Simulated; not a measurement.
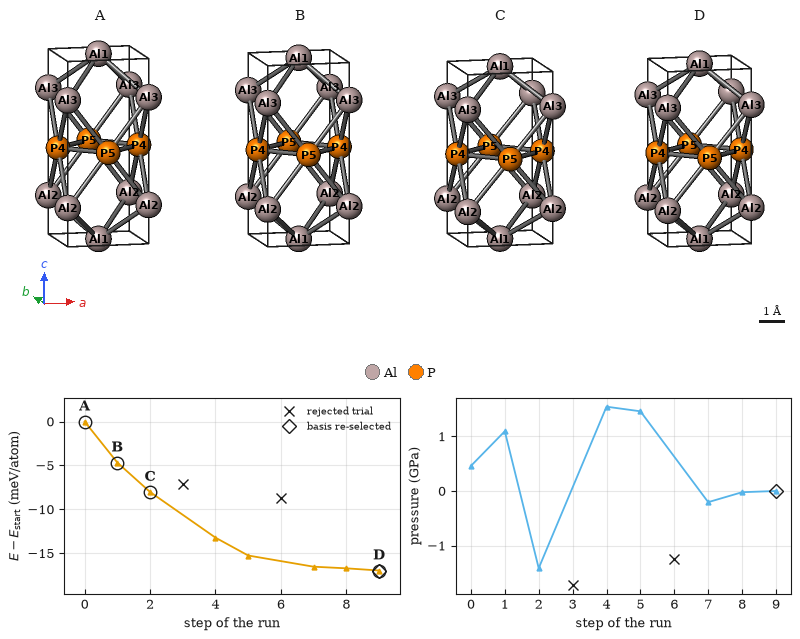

Frames of a relaxation of solid Al₃P₂ (a generated structure, set up in P4/mmm) (coarse preliminary run), marked on the history of the run. The picture is a ball-and-stick view of the cell of the calculation, seen slightly off an axis.

Level of theory: DFT PBE, scalar-relativistic, plane waves, PAW.

Input file:
```yaml
crystal:
  lattice:
    - [3.3426604204, 0.0, 0.0]
    - [0.0, 3.3426604204, 0.0]
    - [0.0, 0.0, 7.5420795238]
  atoms:
    - { symbol: Al, position: [0.5, 0.5, 0.0] }
    - { symbol: Al, position: [0.0, 0.0, 0.2096737912] }
    - { symbol: Al, position: [0.0, 0.0, 0.7903262088] }
    - { symbol: P, position: [0.0, 0.5, 0.5] }
    - { symbol: P, position: [0.5, 0.0, 0.5] }
basis:
  ecutwfc: 420
kpoints:
  mp_grid: { grid: [6, 6, 2] }
hamiltonian:
  xc: pbe
scf:
  occupations: { method: gaussian, width: 0.1 }
  lower_state_search: "off"
output:
  forces: true
  stress: true
  eigenvalues: true
relax:
  adjacent_minimum: "off"
  f_tol: 0.04
  max_steps: 70
  cell: { stress_tol: 0.4 }
```

Run as
```bash
dft run input.yaml --threads 1 --pin off --max-ram 2560MiB --backend cpu --events-out ev --progress --plain --runs-dir out
```

### Describe the path.

Over 6 accepted moves (9 points after the start) the energy falls by 17.0 meV per atom. Largest force component: 0.0031 eV/Å at the start, 0.0053 eV/Å at the end. Pressure: 0.46 GPa at the start and 0.00 GPa at the end. The line search rejected the trial steps at points 3, 6 of the run, counted from 0. At 1 point the geometry stayed and the basis and grid were re-selected for the new cell (energy shift of 0.2 meV per atom at most each time). The largest moves relative to the cell, 0.024 Å, are those of Al2 and Al3. Al3 goes along +c. P stays in place. Cell: a = b 3.343 → 3.455 Å (+3.4 %), c 7.542 → 7.126 Å (−5.5 %). Volume +0.9 %. Among the contacts that change: Al2–Al3 3.163 → 2.941 Å, P4–P5 2.364 → 2.443 Å, Al2–P4 2.755 → 2.713 Å, Al1–Al2 2.844 → 2.851 Å. The space group stays P4/mmm (No. 123). The run took 18 s on 1 thread of Intel(R) Xeon(R) Platinum 8488C (Sapphire Rapids), with other jobs on the host, peak memory 0.4 GiB. Energy changes below include the shifts from bases selected anew. From step 0 to 1: Al atoms move most (0.02 Å), volume −0.8 %, energy −4.7 meV per atom. From step 1 to 2: Al atoms move most (0.02 Å), volume +3.0 %, energy −3.4 meV per atom. From step 2 to 9: Al atoms move most (0.02 Å), volume −1.2 %, energy −8.9 meV per atom.

| step | E − E(0), meV/atom | largest force component, eV/Å | pressure, GPa | volume, Å³/atom | note |
| --- | --- | --- | --- | --- | --- |
| 0 | 0.00 | 0.0031 | 0.46 | 16.854 |  |
| 1 | -4.67 | 0.0120 | 1.09 | 16.725 |  |
| 2 | -8.02 | 0.0484 | -1.41 | 17.224 |  |
| 3 | -7.09 | 0.1636 | -1.73 | 17.577 | rejected |
| 4 | -13.22 | 0.2791 | 1.54 | 16.658 |  |
| 5 | -15.26 | 0.0571 | 1.46 | 16.686 |  |
| 6 | -8.69 | 0.2122 | -1.24 | 17.462 | rejected |
| 7 | -16.53 | 0.0662 | -0.20 | 17.070 |  |
| 8 | -16.72 | 0.0054 | -0.02 | 17.012 |  |
| 9 | -16.96 | 0.0053 | 0.00 | 17.012 | same geometry, new basis |

Limits of the set-up: the k-point mesh may be coarse for a cell with partly filled bands.
